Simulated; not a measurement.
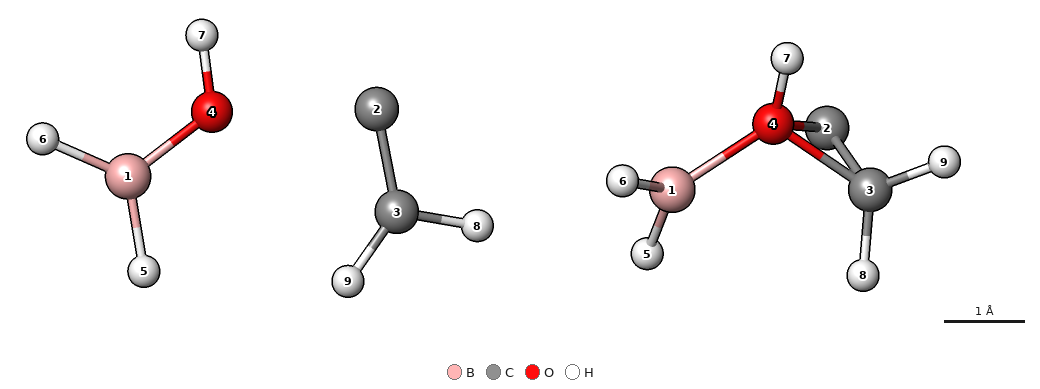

Two geometries of C₂H₅BO, drawn at one scale. One is the start of a relaxation, the other its converged end. The picture is a ball-and-stick view, seen at a tilt.

These are results of an electronic-structure code, RKS PBE-D4/def2-SVP, not measurements. Set-up: force threshold 0.03 eV/Å; at most 250 steps.

Which one is relaxed?

The left one is the relaxed one. The energy falls by 690.0 kJ/mol in 35 accepted moves (43 points after the start). Largest force component: 4.6 eV/Å at the start, 0.024 eV/Å at the end. The line search rejected the trial steps at points 12, 15, 19, 23, 26, 30, 35, 42 of the run, counted from 0. The forces were under the threshold at step 28 (counted from 0), but the run went on from there. The largest move after the best rigid fit is that of H8, 1.94 Å. By element the largest moves are H 1.94 Å, C 1.13 Å, O 0.60 Å, B 0.47 Å. Among the contacts that change: C3–O4 1.495 → 2.809 Å, C2–O4 1.438 → 2.243 Å, B1–O4 1.530 → 1.355 Å, C2–C3 1.389 → 1.319 Å. Bonds break, among them: C2–O4 (1.44 → 2.24 Å), C3–O4 (1.49 → 2.81 Å). Among the angles between lasting bonds that change: C2–C3–H9 116.7° → 130.8°, C2–C3–H8 115.9° → 110.8°, B1–O4–H7 122.7° → 118.5°. Cost: 54 s on 2 threads of Arm Neoverse V1 (shared host).
